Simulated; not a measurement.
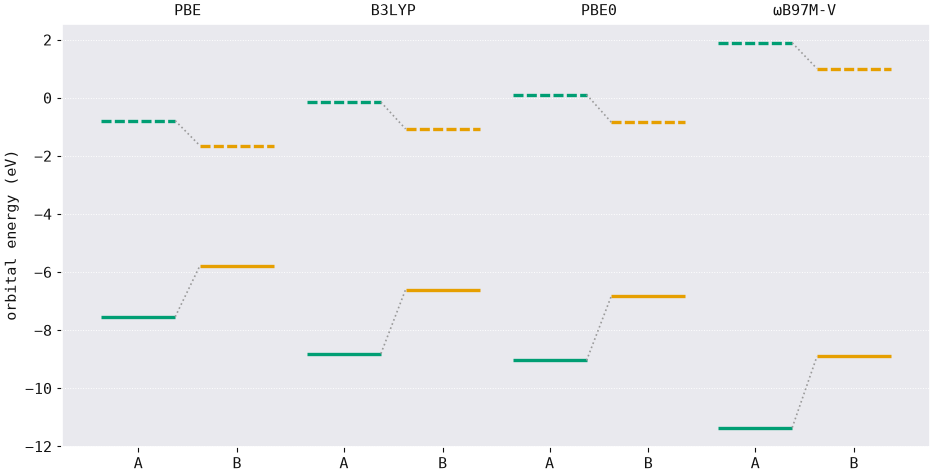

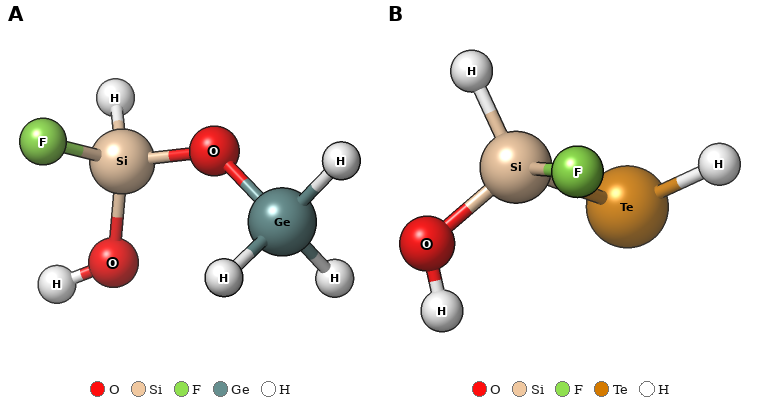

One change: A, GeSiH₅O₂F (SMILES O[Si@@H](F)[O][GeH3]), becomes B, SiH₃TeOF (SMILES O[Si@@H](F)[TeH]). GeH₃O (bound through O) on Si is replaced by TeH. HOMO (solid) and LUMO (dashed) computed in def2-TZVPP at PBE0-D4/def2-TZVP geometries, both minima by their frequencies, gas phase. Empty levels above zero depend strongly on the basis.

What does the change do to HOMO and LUMO?

PBE: the HOMO rises by 1.76 eV, the LUMO falls by 0.86 eV, and the separation goes from 6.75 to 4.13 eV. B3LYP: the HOMO rises by 2.21 eV, the LUMO falls by 0.92 eV, and the separation goes from 8.66 to 5.53 eV. PBE0: the HOMO rises by 2.21 eV, the LUMO falls by 0.95 eV, and the separation goes from 9.15 to 5.99 eV. ωB97M-V: the HOMO rises by 2.45 eV, the LUMO falls by 0.89 eV, and the separation goes from 13.25 to 9.91 eV.

Do the functionals agree on the effect?

They agree on the direction for both levels; the HOMO shift lies between 1.76 and 2.45 eV and the LUMO shift between −0.95 and −0.86 eV, while the separations themselves differ by up to 6.5 eV between functionals.

Known limits of this run: core potentials past krypton; spin-orbit coupling is left out, and with Te it can shift these values; one conformer of each flexible molecule.
